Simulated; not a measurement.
# STM images of two layers of 1T-SiTe₂

Constant-current images of two layers of 1T-SiTe₂, simulated with PBE-D4, 24 × 24 k-points in the plane, at a sample bias of −2 V and +2 V. Heights count from the topmost atom.

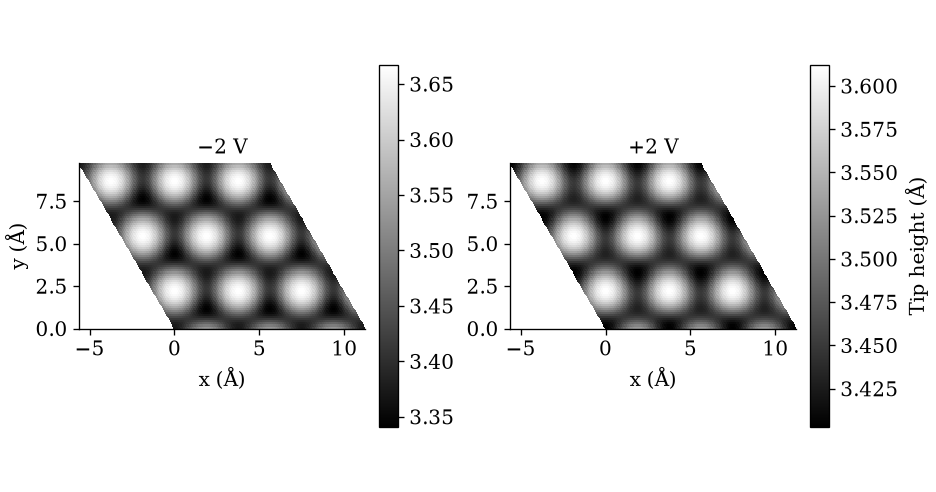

At −2 V, where electrons tunnel out of filled states of the sample, the tip stands highest over a Te atom of the outermost layer, and its height varies by 0.33 Å. At +2 V, where electrons tunnel into empty states of the sample, the tip stands highest over a Te atom of the outermost layer, and its height varies by 0.21 Å. Both polarities show the maximum at the same kind of site. The images rest on the density of states at the tip's centre (Tersoff–Hamann), without a real tip's shape or forces. The sheet is a model: the run doesn't tell whether it can be made.

The run (SCF and DOS, PBE-D4, SiTe2, 6 atoms, k-mesh 24×24×1, cutoff 420 eV) took 2.6 min on 2 threads of Arm Neoverse N1, shared host.
